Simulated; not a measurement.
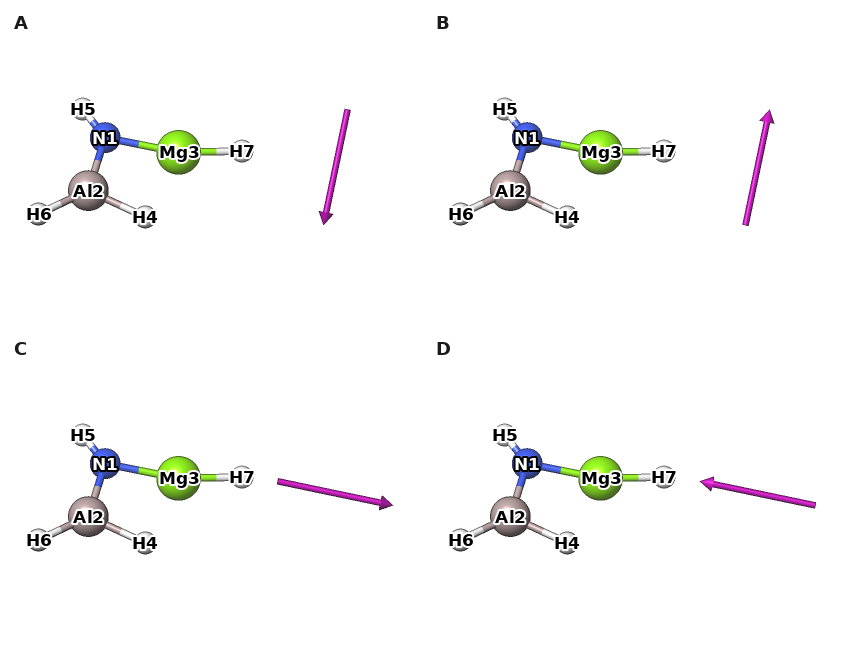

The same molecule four times, each with an arrow. The geometry was computed by an optimisation with PBE-D4/def2-SVP. No frequency run is at hand to confirm it as a minimum. Method: RKS PBE-D4/def2-SVP.

Question: Which arrow points along the dipole moment, from the negative to the positive end?

Answer: D. The dipole moment is 1.68 D; it points from the side of H7 to the side of H6 (the outermost atoms at the two ends).

The run behind this (7 atoms in its input) took 24 s of wall time on 2 threads of Arm Neoverse V2. The host was shared, and the program was a development build.
